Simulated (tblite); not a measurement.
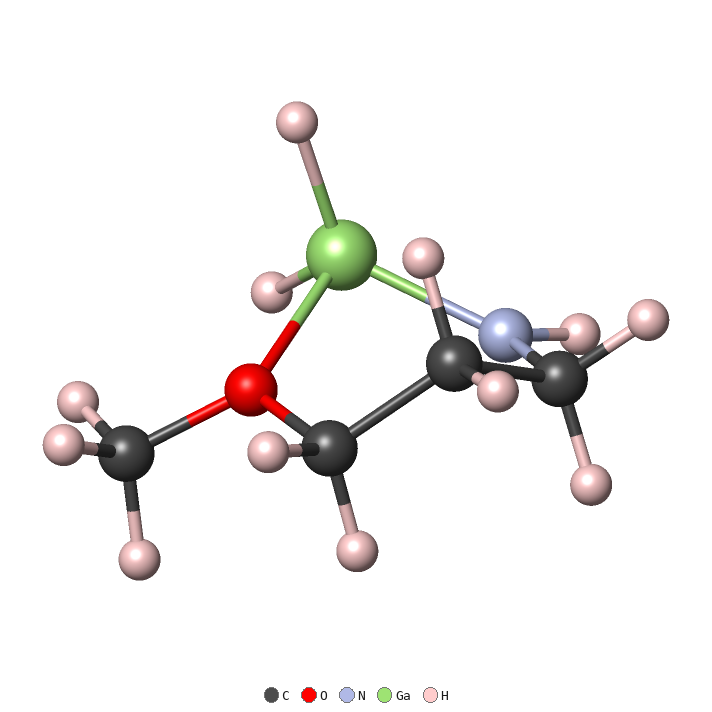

Source: calculation with tblite.

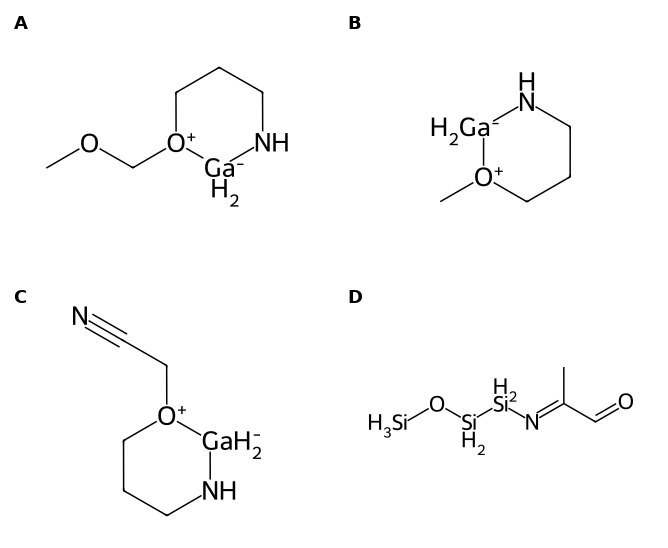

The first picture shows one of the molecules drawn in the second. Which?

Answer. B, `C[O+]1CCC[NH][GaH2-]1`.

Cost: 4 timed runs behind this (inputs of 19 to 23 atoms) took 1 to 2 s of wall time each, on one thread of Arm Neoverse N1. The hosts were shared with other jobs.
